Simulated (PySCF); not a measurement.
**NMR shielding calculation of C$_{3}$H$_{8}$N$_{2}$Si**

System: C$_{3}$H$_{8}$N$_{2}$Si.
Method: GIAO PBE0/pcSseg-1 NMR shielding, non-relativistic, gas phase (PySCF 2.14.0).

The geometry comes from this level: PBE0-D3(BJ)/def2-SVP. Figures and captions count atoms from 1; the log counts them from 0 in places.

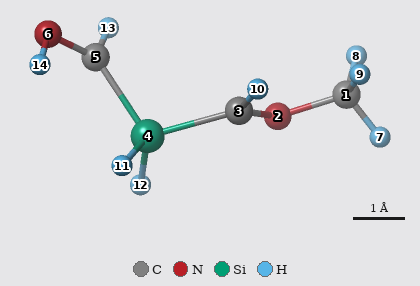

Figure 1. The input geometry (ball-and-stick view, seen at a tilt; atoms are numbered from 1 in the order of the input).

## The input
```
{"job": {"kind": "nmr", "xc": "PBE0", "basis": "pcSseg-1", "pop": false}, "charge": 0, "multiplicity": 1}
C     -2.741519     0.220844     0.133991
N     -1.430225    -0.100169    -0.352462
C     -0.547003     0.811227    -0.405139
Si     1.199027     0.372987    -0.978083
C      2.291290     0.103148     0.557197
N      3.338136     0.753219     0.876036
H     -3.485457    -0.028842    -0.640067
H     -2.972933    -0.421564     0.999190
H     -2.865774     1.282289     0.427963
H     -0.779560     1.850425    -0.072009
H      1.807473     1.509345    -1.741208
H      1.149138    -0.861849    -1.811421
H      1.977449    -0.695151     1.259065
H      3.549677     1.470127     0.169603
```

The first line tells a small driver script what to run in PySCF; the rest is the geometry in Å.

Hardware: 1 CPU thread, shared host.

Launch command:
```bash
OMP_NUM_THREADS=1 python <driver script> task.json out
```

## What the program printed
```
coarse grid: 11968 points
cycle   1  E = -517.5673192233  dE =  4.265e-01  |g| = 3.780e-01  |ddm| = 3.270e+00
cycle   2  E = -517.5194505649  dE =  4.787e-02  |g| = 6.034e-01  |ddm| = 8.486e-01
cycle   3  E = -517.6017458728  dE = -8.230e-02  |g| = 1.054e-01  |ddm| = 5.153e-01
cycle   4  E = -517.6040822347  dE = -2.336e-03  |g| = 3.422e-02  |ddm| = 9.498e-02
cycle   5  E = -517.6043571595  dE = -2.749e-04  |g| = 6.312e-03  |ddm| = 2.842e-02
cycle   6  E = -517.6043611791  dE = -4.020e-06  |g| = 4.941e-03  |ddm| = 8.390e-03
cycle   7  E = -517.6043666822  dE = -5.503e-06  |g| = 6.450e-04  |ddm| = 3.656e-03
final grid: 110512 points
cycle   8  E = -517.6354992105  dE = -1.945e-05  |g| = 7.020e-03  |ddm| = 1.903e-02
cycle   9  E = -517.6354924632  dE =  6.747e-06  |g| = 8.926e-03  |ddm| = 1.360e-02
cycle  10  E = -517.6355105824  dE = -1.812e-05  |g| = 2.115e-03  |ddm| = 7.912e-03
cycle  11  E = -517.6355116113  dE = -1.029e-06  |g| = 2.130e-04  |ddm| = 1.479e-03
cycle  12  E = -517.6355116203  dE = -9.030e-09  |g| = 4.470e-05  |ddm| = 1.818e-04
cycle  13  E = -517.6355116207  dE = -4.084e-10  |g| = 1.382e-05  |ddm| = 5.513e-05
```

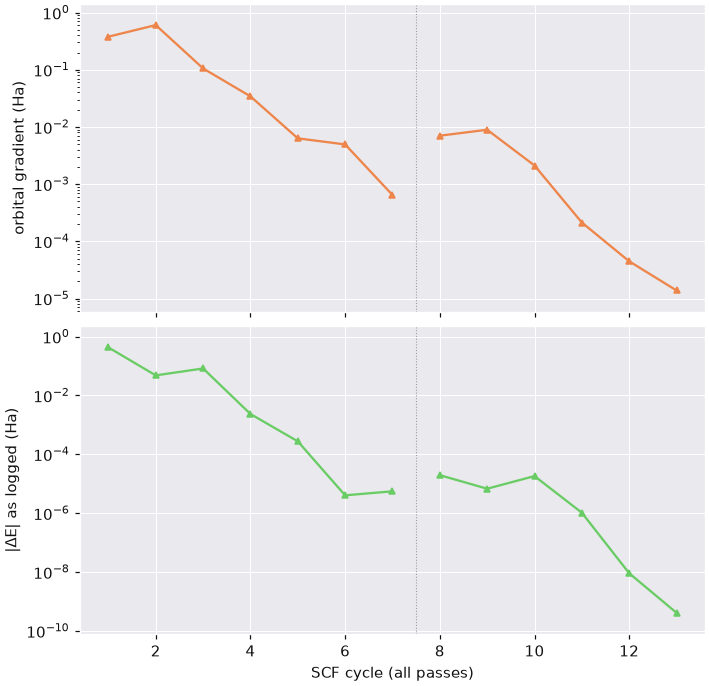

Figure 2. Convergence of the self-consistent field: orbital gradient and size of the energy change against the SCF cycle. The dotted line marks the change from a coarse to the final integration grid. The first 7 cycles use a coarse grid, the final grid takes over at cycle 8, and the field converges after 13 cycles in all.

```
converged SCF energy = -517.6355116207

GIAO shielding tensors (ppm)
atom      isotropic    diamagn.    paramagn.     s11        s22        s33       span
  0 C      126.088     246.586    -120.499     93.555    109.227    175.481     81.925
  1 N     -200.401     327.496    -527.897   -656.273   -207.571    262.642    918.916
  2 C        8.617     260.184    -251.567    -79.606     -2.629    108.087    187.693
  3 Si     396.287     881.855    -485.569    357.456    398.996    432.408     74.951
  4 C       -8.101     258.594    -266.694   -134.018    -20.847    130.564    264.582
  5 N     -197.377     317.492    -514.868   -670.521   -144.545    222.936    893.457
  6 H       27.054      27.457      -0.402     24.838     26.199     30.126      5.288
  7 H       27.080      28.906      -1.826     24.886     26.207     30.147      5.261
  8 H       28.455      29.101      -0.646     26.675     27.385     31.305      4.630
  9 H       22.819      32.331      -9.512     21.375     22.933     24.149      2.773
 10 H       27.113      29.906      -2.793     25.302     25.568     30.467      5.166
 11 H       26.741      29.096      -2.355     24.273     25.498     30.452      6.179
 12 H       22.214      31.088      -8.875     17.602     22.398     26.641      9.038
 13 H       18.531      31.604     -13.073      3.970     24.770     26.853     22.883
```

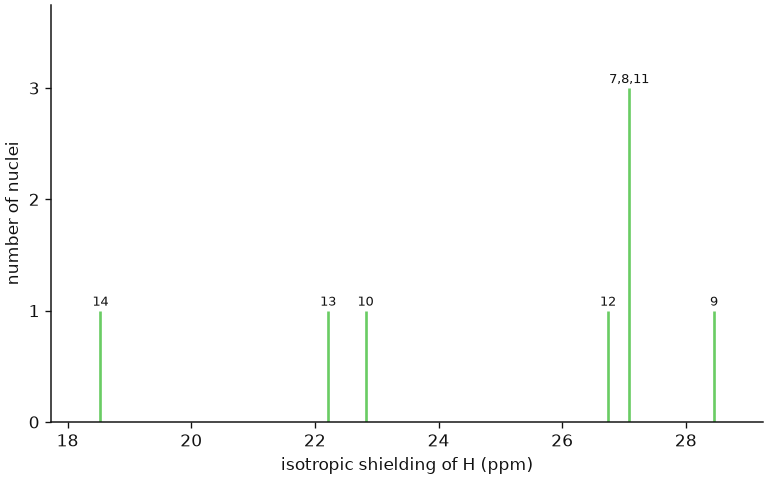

Figure 3. Isotropic shieldings of the hydrogen nuclei in this fixed geometry, labelled by atom number; shielding grows to the right, so chemical shift grows to the left. The least shielded is H14 (18.5 ppm), the most shielded H9 (28.5 ppm).

## Key numbers

- outcome: converged
- total energy: −517.635512 hartree
- HOMO: −7.06 eV
- LUMO: −1.33 eV
- dipole moment: 2.54 D
- isotropic shielding, C: −8.1 to 126.1 ppm
- isotropic shielding, N: −200.4 to −197.4 ppm
- isotropic shielding, Si: 396.3 ppm
- isotropic shielding, H: 18.5 to 28.5 ppm
- wall time: 11 s
- peak memory: 0.81 GiB

Hardware used: one thread of Arm Neoverse V2. The machine was shared with other jobs.
